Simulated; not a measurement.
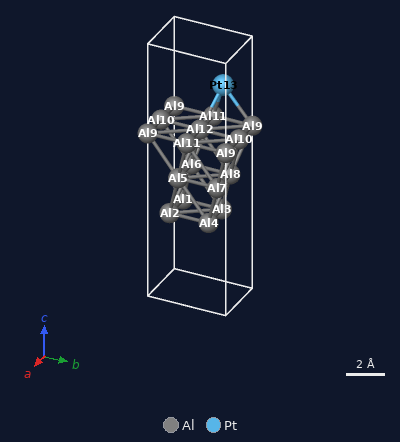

Fig. 1: The input geometry (ball-and-stick view of the cell of the calculation, with the vacuum cut short, seen slightly off an axis; atoms are numbered from 1 in the order of the input). An atom can appear more than once, as a periodic image. Near neighbours in the periodic cell (some may lie outside the picture): Al has 9 Al at 2.86 Å; Al has 12 Al at 2.86 Å; Al has 9 Al at 2.86 Å and 1 Pt at 2.63 to 2.73 Å; Pt has 3 Al at 2.63 to 2.73 Å.

# Run report: Al₁₂Pt, geometry relaxation (part 1 of 2)

Al₁₂Pt (slab, 13 atoms in the cell), computed with DFT PBEsol, scalar-relativistic, plane waves, PAW, no spin polarisation.

The input holds or restrains some coordinates. It belongs to a series of runs on one base structure; here: end point A relaxed. Figures and captions count atoms from 1; the log counts them from 0 in places.

## What the program printed
```
Engine: dft, aarch64-unknown-linux-gnu
Pseudopotentials: kind: paw
Pseudopotential: Al, paw, valence charge 3, recommended cutoff 420 eV (normal), Al.paw
Pseudopotential: Pt, paw, valence charge 18, recommended cutoff 420 eV (normal), Pt.paw
Functional definition: PBEsol
  exchange = pbesol_x
  correlation = pbesol_c
Crystal: 13 atoms, lattice volume = 473.780 Å³
Basis set: ecut = 420 eV, 9343 PW (Γ), exchange–correlation on 80×80×240 points (8 copies of the dense FFT grid, shifted against one another)
Bands: 40, of which v1, the nominal top of the filled ones, is band 27 counted from 1 (26 counted from 0)
Symmetry: 1 space group operations
Space group: P1 (ITA 1), of the structure as read, at distance tolerance 7.8e-5 Å
k-points: 5 of 9 (time reversal used)
Non-local potential: Al, projectors of the file, l = 0: 2, l = 1: 2, l = 2: 1
Non-local potential: Pt, projectors of the file, l = 0: 3, l = 1: 2, l = 2: 2, l = 3: 1
PAW form: soft (Blöchl's): semilocal exchange-correlation on the pseudo side does not see the compensation charge
PAW frozen core: Al, regenerated for the run's functional, and the local potential with it (the file was generated under x = pbe(κ = 0.804, μ = 0.2195149727645171), c = pbe(β = 0.06672455060314922))
PAW frozen core: Pt, regenerated for the run's functional, and the local potential with it (the file was generated under x = pbe(κ = 0.804, μ = 0.2195149727645171), c = pbe(β = 0.06672455060314922))
PAW one-centre angular grid: Al, 110 points (default); XC on 64 Gauss nodes
PAW one-centre angular grid: Pt, 590 points (default); XC on 64 Gauss nodes
Initial density: superposition of atomic densities (neutral atoms: chi_scale 0, normalization atom), corrected by the library's trained network
Initial wavefunctions: pseudopotential atomic-orbital guess
Functional: x = pbesol(κ = 0.804, μ = 0.12345679012345678), c = pbesol(β = 0.046)
SCF iter   1: F=—  HF=-18674.195025 eV  |F-HF|=—  |Δ(HF+E_count)|=         —  Δρ=2.52e-3  dr2=1.56e-1  ethr=1.77e-3  ⟨swp⟩=12.6  Hψ=1142  notcnv=0
preconditioner: auto → LDOS  [metal: Δε(μ)=0.078 eV  Ē_g=5.638 eV  σ=0.050 eV  W_gap=0.36  n_scr=52 (ndim 8)  ℏωp=11.6 eV  f_vac=0.388  D(μ)=14.15/eV (n_scr^D=108)  β→1.0]
SCF iter   2: F=—  HF=-18674.182843 eV  |F-HF|=—  |Δ(HF+E_count)|=   1.22e-2  Δρ=1.49e-3  dr2=3.30e-2  ethr=2.89e-4  ⟨swp⟩=3.0  Hψ=375  notcnv=0  defer=14
SCF iter   3: F=—  HF=-18674.181158 eV  |F-HF|=—  |Δ(HF+E_count)|=   1.69e-3  Δρ=7.43e-4  dr2=1.44e-2  ethr=6.10e-5  ⟨swp⟩=2.0  Hψ=338  notcnv=0  defer=14
SCF iter   4: F=—  HF=-18674.179881 eV  |F-HF|=—  |Δ(HF+E_count)|=   1.28e-3  Δρ=4.23e-4  dr2=7.57e-3  ethr=2.67e-5  ⟨swp⟩=2.6  Hψ=330  notcnv=0  defer=14
SCF iter   5: F=—  HF=-18674.179300 eV  |F-HF|=—  |Δ(HF+E_count)|=   5.81e-4  Δρ=1.63e-4  dr2=1.60e-3  ethr=1.40e-5  ⟨swp⟩=1.2  Hψ=219  notcnv=0  defer=14
SCF iter   6: F=—  HF=-18674.179258 eV  |F-HF|=—  |Δ(HF+E_count)|=   4.17e-5  Δρ=9.73e-5  dr2=4.60e-4  ethr=2.96e-6  ⟨swp⟩=1.2  Hψ=189  notcnv=0  defer=14
SCF iter   7: F=—  HF=-18674.179238 eV  |F-HF|=—  |Δ(HF+E_count)|=   2.08e-5  Δρ=4.19e-5  dr2=6.94e-5  ethr=8.52e-7  ⟨swp⟩=1.4  Hψ=192  notcnv=0  defer=14
SCF iter   8: F=-18674.179231 eV  HF=-18674.179234 eV  |F-HF|=3.06e-6  |Δ(HF+E_count)|=   3.75e-6  Δρ=1.87e-5  dr2=4.10e-6  ethr=4.17e-8  ⟨swp⟩=5.0  Hψ=664  notcnv=0
SCF 1 converged in 8 iterations: F = -18674.179231 eV  dr2 = 4.10e-6
  greatest PAW one-centre occupation: 1.000 electrons in one spin orbital (limit 2), on the Pt atom at site 12 (counted from 0), in its partial waves of l = 0
relax step   1: F+E_penalty+E_count = -18674.17923075 eV  Δ(F+E_penalty+E_count) = +0.000e0 eV  max|allowed force component| = 3.744e0 eV/Å  Δτ_max = 0.0000 Å  (8 SCF iters, dr2 threshold 2.25e-5 eV, accepted)
Initial density: handed on by an earlier stage of this run
Initial wavefunctions: those handed on with the density
iter 1 solved again at ethr=1.98e-3 eV; its pass at ethr=3.10e-3 eV (dr2=1.07e0 eV) is discarded
SCF iter   1: F=—  HF=-18675.072198 eV  |F-HF|=—  |Δ(HF+E_count)|=         —  Δρ=9.28e-3  dr2=1.06e0  ethr=1.98e-3  ⟨swp⟩=1.0  Hψ=780  notcnv=0  defer=14
preconditioner: auto → LDOS  [metal: Δε(μ)=0.121 eV  Ē_g=5.739 eV  σ=0.050 eV  W_gap=0.49  n_scr=52 (ndim 8)  ℏωp=11.6 eV  f_vac=0.394  D(μ)=10.71/eV (n_scr^D=64)  β→1.0]
SCF iter   2: F=—  HF=-18675.030150 eV  |F-HF|=—  |Δ(HF+E_count)|=   4.20e-2  Δρ=5.24e-3  dr2=4.18e-1  ethr=1.96e-3  ⟨swp⟩=2.0  Hψ=315  notcnv=0  defer=14
SCF iter   3: F=—  HF=-18674.944562 eV  |F-HF|=—  |Δ(HF+E_count)|=   8.56e-2  Δρ=2.04e-3  dr2=8.86e-2  ethr=7.74e-4  ⟨swp⟩=2.0  Hψ=374  notcnv=0  defer=14
SCF iter   4: F=—  HF=-18674.938766 eV  |F-HF|=—  |Δ(HF+E_count)|=   5.80e-3  Δρ=9.31e-4  dr2=1.30e-2  ethr=1.64e-4  ⟨swp⟩=2.2  Hψ=335  notcnv=0  defer=14
SCF iter   5: F=—  HF=-18674.937494 eV  |F-HF|=—  |Δ(HF+E_count)|=   1.27e-3  Δρ=2.25e-4  dr2=1.53e-3  ethr=2.41e-5  ⟨swp⟩=2.2  Hψ=248  notcnv=0  defer=14
SCF iter   6: F=—  HF=-18674.937483 eV  |F-HF|=—  |Δ(HF+E_count)|=   1.13e-5  Δρ=7.82e-5  dr2=2.00e-4  ethr=2.83e-6  ⟨swp⟩=2.2  Hψ=252  notcnv=0  defer=14
SCF iter   7: F=-18674.937407 eV  HF=-18674.937475 eV  |F-HF|=6.75e-5  |Δ(HF+E_count)|=   8.13e-6  Δρ=4.08e-5  dr2=7.16e-5  ethr=1.85e-7  ⟨swp⟩=3.8  Hψ=738  notcnv=0
SCF 2 converged in 7 iterations: F = -18674.937407 eV  dr2 = 7.16e-5
relax step   2: F+E_penalty+E_count = -18674.93740726 eV  Δ(F+E_penalty+E_count) = -7.582e-1 eV  max|allowed force component| = 2.354e0 eV/Å  Δτ_max = 0.1949 Å  (7 SCF iters, dr2 threshold 1.00e-4 eV, accepted)
iter 1 solved again at ethr=1.28e-3 eV; its pass at ethr=3.10e-3 eV (dr2=6.93e-1 eV) is discarded
SCF iter   1: F=—  HF=-18675.432934 eV  |F-HF|=—  |Δ(HF+E_count)|=         —  Δρ=8.45e-3  dr2=6.77e-1  ethr=1.28e-3  ⟨swp⟩=1.6  Hψ=784  notcnv=0  defer=14
preconditioner: auto → LDOS  [metal: Δε(μ)=0.121 eV  Ē_g=5.859 eV  σ=0.050 eV  W_gap=0.47  n_scr=52 (ndim 8)  ℏωp=11.6 eV  f_vac=0.401  D(μ)=9.60/eV (n_scr^D=52)  β→1.0]
SCF iter   2: F=—  HF=-18675.358650 eV  |F-HF|=—  |Δ(HF+E_count)|=   7.43e-2  Δρ=3.52e-3  dr2=1.79e-1  ethr=1.25e-3  ⟨swp⟩=2.0  Hψ=317  notcnv=0  defer=14
SCF iter   3: F=—  HF=-18675.336311 eV  |F-HF|=—  |Δ(HF+E_count)|=   2.23e-2  Δρ=2.31e-3  dr2=6.86e-2  ethr=3.31e-4  ⟨swp⟩=2.0  Hψ=382  notcnv=0  defer=14
SCF iter   4: F=—  HF=-18675.327583 eV  |F-HF|=—  |Δ(HF+E_count)|=   8.73e-3  Δρ=9.59e-4  dr2=1.06e-2  ethr=1.27e-4  ⟨swp⟩=2.0  Hψ=342  notcnv=0  defer=14
SCF iter   5: F=—  HF=-18675.326283 eV  |F-HF|=—  |Δ(HF+E_count)|=   1.30e-3  Δρ=2.75e-4  dr2=1.30e-3  ethr=1.96e-5  ⟨swp⟩=2.2  Hψ=260  notcnv=0  defer=14
SCF iter   6: F=-18675.326218 eV  HF=-18675.326235 eV  |F-HF|=1.71e-5  |Δ(HF+E_count)|=   4.76e-5  Δρ=5.61e-5  dr2=2.79e-5  ethr=1.85e-7  ⟨swp⟩=4.0  Hψ=867  notcnv=0
SCF 3 converged in 6 iterations: F = -18675.326218 eV  dr2 = 2.79e-5
relax step   3: F+E_penalty+E_count = -18675.32621836 eV  Δ(F+E_penalty+E_count) = -3.888e-1 eV  max|allowed force component| = 5.802e-1 eV/Å  Δτ_max = 0.1948 Å  (6 SCF iters, dr2 threshold 1.00e-4 eV, accepted)
iter 1 solved again at ethr=2.03e-3 eV; its pass at ethr=3.10e-3 eV (dr2=1.09e0 eV) is discarded
SCF iter   1: F=—  HF=-18675.516986 eV  |F-HF|=—  |Δ(HF+E_count)|=         —  Δρ=9.52e-3  dr2=1.11e0  ethr=2.03e-3  ⟨swp⟩=1.0  Hψ=940  notcnv=0  defer=8
preconditioner: auto → LDOS  [metal: Δε(μ)=0.011 eV  Ē_g=5.914 eV  σ=0.050 eV  W_gap=0.06  n_scr=52 (ndim 8)  ℏωp=11.6 eV  f_vac=0.412  D(μ)=13.74/eV (n_scr^D=96)  β→1.0]
SCF iter   2: F=—  HF=-18675.394878 eV  |F-HF|=—  |Δ(HF+E_count)|=   1.22e-1  Δρ=3.40e-3  dr2=2.49e-1  ethr=2.03e-3  ⟨swp⟩=1.6  Hψ=205  notcnv=0  defer=8
SCF iter   3: F=—  HF=-18675.384660 eV  |F-HF|=—  |Δ(HF+E_count)|=   1.02e-2  Δρ=2.13e-3  dr2=9.13e-2  ethr=4.61e-4  ⟨swp⟩=2.2  Hψ=306  notcnv=0  defer=17
SCF iter   4: F=—  HF=-18675.380435 eV  |F-HF|=—  |Δ(HF+E_count)|=   4.22e-3  Δρ=1.17e-3  dr2=1.63e-2  ethr=1.69e-4  ⟨swp⟩=2.0  Hψ=353  notcnv=0  defer=17
SCF iter   5: F=—  HF=-18675.376900 eV  |F-HF|=—  |Δ(HF+E_count)|=   3.54e-3  Δρ=2.76e-4  dr2=1.23e-3  ethr=3.03e-5  ⟨swp⟩=2.2  Hψ=332  notcnv=0  defer=17
SCF iter   6: F=—  HF=-18675.376826 eV  |F-HF|=—  |Δ(HF+E_count)|=   7.45e-5  Δρ=9.19e-5  dr2=2.39e-4  ethr=2.28e-6  ⟨swp⟩=2.0  Hψ=256  notcnv=0  defer=17
SCF iter   7: F=—  HF=-18675.376815 eV  |F-HF|=—  |Δ(HF+E_count)|=   1.07e-5  Δρ=3.63e-5  dr2=5.79e-5  ethr=4.42e-7  ⟨swp⟩=2.8  Hψ=305  notcnv=0  defer=17
SCF iter   8: F=-18675.376797 eV  HF=-18675.376811 eV  |F-HF|=1.43e-5  |Δ(HF+E_count)|=   3.43e-6  Δρ=1.68e-5  dr2=1.52e-5  ethr=3.90e-8  ⟨swp⟩=4.0  Hψ=609  notcnv=0
SCF 4 converged in 8 iterations: F = -18675.376797 eV  dr2 = 1.52e-5
relax step   4: F+E_penalty+E_count = -18675.37679722 eV  Δ(F+E_penalty+E_count) = -5.058e-2 eV  max|allowed force component| = 3.491e-1 eV/Å  Δτ_max = 0.2000 Å  (8 SCF iters, dr2 threshold 2.10e-5 eV, accepted)
SCF iter   1: F=—  HF=-18675.403391 eV  |F-HF|=—  |Δ(HF+E_count)|=         —  Δρ=1.15e-3  dr2=1.32e-2  ethr=1.54e-3  ⟨swp⟩=3.2  Hψ=443  notcnv=0  defer=17
preconditioner: auto → LDOS  [metal: Δε(μ)=0.086 eV  Ē_g=5.983 eV  σ=0.050 eV  W_gap=0.37  n_scr=52 (ndim 8)  ℏωp=11.6 eV  f_vac=0.410  D(μ)=12.23/eV (n_scr^D=64)  β→1.0]
SCF iter   2: F=—  HF=-18675.400350 eV  |F-HF|=—  |Δ(HF+E_count)|=   3.04e-3  Δρ=5.03e-4  dr2=2.55e-3  ethr=2.45e-5  ⟨swp⟩=2.0  Hψ=399  notcnv=0  defer=17
SCF iter   3: F=—  HF=-18675.400142 eV  |F-HF|=—  |Δ(HF+E_count)|=   2.08e-4  Δρ=1.39e-4  dr2=3.00e-4  ethr=4.72e-6  ⟨swp⟩=2.0  Hψ=283  notcnv=0  defer=17
SCF iter   4: F=—  HF=-18675.400118 eV  |F-HF|=—  |Δ(HF+E_count)|=   2.41e-5  Δρ=7.22e-5  dr2=1.15e-4  ethr=5.56e-7  ⟨swp⟩=2.2  Hψ=306  notcnv=0  defer=17
SCF iter   5: F=—  HF=-18675.400107 eV  |F-HF|=—  |Δ(HF+E_count)|=   1.10e-5  Δρ=2.89e-5  dr2=3.04e-5  ethr=2.13e-7  ⟨swp⟩=2.6  Hψ=293  notcnv=0  defer=17
SCF iter   6: F=-18675.400098 eV  HF=-18675.400105 eV  |F-HF|=6.83e-6  |Δ(HF+E_count)|=   1.95e-6  Δρ=1.36e-5  dr2=7.41e-6  ethr=1.41e-8  ⟨swp⟩=3.6  Hψ=701  notcnv=0
SCF 5 converged in 6 iterations: F = -18675.400098 eV  dr2 = 7.41e-6
relax step   5: F+E_penalty+E_count = -18675.40009829 eV  Δ(F+E_penalty+E_count) = -2.330e-2 eV  max|allowed force component| = 4.040e-2 eV/Å  Δτ_max = 0.0582 Å  (6 SCF iters, dr2 threshold 7.62e-6 eV, accepted)
SCF iter   1: F=—  HF=-18675.402240 eV  |F-HF|=—  |Δ(HF+E_count)|=         —  Δρ=8.47e-4  dr2=5.24e-3  ethr=4.33e-5  ⟨swp⟩=3.2  Hψ=474  notcnv=0  defer=17
preconditioner: auto → LDOS  [metal: Δε(μ)=0.089 eV  Ē_g=5.982 eV  σ=0.050 eV  W_gap=0.39  n_scr=52 (ndim 8)  ℏωp=11.6 eV  f_vac=0.409  D(μ)=12.07/eV (n_scr^D=64)  β→1.0]
SCF iter   2: F=—  HF=-18675.401430 eV  |F-HF|=—  |Δ(HF+E_count)|=   8.10e-4  Δρ=3.34e-4  dr2=1.29e-3  ethr=9.71e-6  ⟨swp⟩=2.8  Hψ=426  notcnv=0  defer=17
SCF iter   3: F=—  HF=-18675.401300 eV  |F-HF|=—  |Δ(HF+E_count)|=   1.31e-4  Δρ=1.82e-4  dr2=5.34e-4  ethr=2.38e-6  ⟨swp⟩=2.0  Hψ=313  notcnv=0  defer=17
SCF iter   4: F=—  HF=-18675.401231 eV  |F-HF|=—  |Δ(HF+E_count)|=   6.91e-5  Δρ=7.27e-5  dr2=1.61e-4  ethr=9.90e-7  ⟨swp⟩=2.0  Hψ=215  notcnv=0  defer=17
SCF iter   5: F=—  HF=-18675.401218 eV  |F-HF|=—  |Δ(HF+E_count)|=   1.28e-5  Δρ=2.60e-5  dr2=1.87e-5  ethr=2.98e-7  ⟨swp⟩=1.2  Hψ=185  notcnv=0  defer=17
SCF iter   6: F=—  HF=-18675.401325 eV  |F-HF|=—  |Δ(HF+E_count)|=   1.07e-4  Δρ=8.31e-6  dr2=2.55e-6  ethr=3.46e-8  ⟨swp⟩=2.4  Hψ=290  notcnv=0  defer=17
SCF iter   7: F=—  HF=-18675.401325 eV  |F-HF|=—  |Δ(HF+E_count)|=   1.22e-7  Δρ=4.24e-6  dr2=6.27e-7  ethr=4.73e-9  ⟨swp⟩=1.6  Hψ=231  notcnv=0  defer=17
SCF iter   8: F=—  HF=-18675.401325 eV  |F-HF|=—  |Δ(HF+E_count)|=   3.02e-8  Δρ=2.35e-6  dr2=1.33e-7  ethr=1.16e-9  ⟨swp⟩=2.4  Hψ=289  notcnv=0  defer=17
SCF iter   9: F=-18675.401325 eV  HF=-18675.401325 eV  |F-HF|=6.88e-9  |Δ(HF+E_count)|=   1.90e-8  Δρ=1.06e-6  dr2=1.51e-8  ethr=1.85e-10  ⟨swp⟩=5.0  Hψ=637  notcnv=0
SCF 6 converged in 9 iterations: F = -18675.401325 eV  dr2 = 1.51e-8
relax step   6: F+E_penalty+E_count = -18675.40132453 eV  Δ(F+E_penalty+E_count) = -1.226e-3 eV  max|allowed force component| = 4.661e-3 eV/Å  Δτ_max = 0.0252 Å  (9 SCF iters, accepted)
```

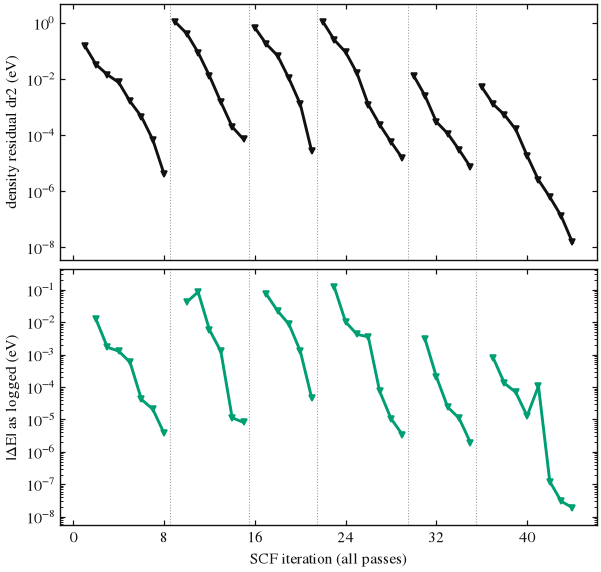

Fig. 2: Convergence of the self-consistent field: density residual dr2 and size of the energy change against the SCF iteration. The dotted lines part the SCF passes of the relaxation: geometry steps, rejected trials and re-solves on a re-selected basis. The 6 passes take 6 to 9 iterations each, 44 in all.

Run time: the PBEsol relaxation behind this (13 atoms in its input) took 46 s of wall time on one thread of Arm Neoverse V1, with a peak memory of 0.54 GiB. The command was `dft run input.yaml --threads 1 --pin off --max-ram 3072MiB --backend cpu --events-out ev --progress --plain --runs-dir out`. The host was shared with other jobs. The program was a development build.
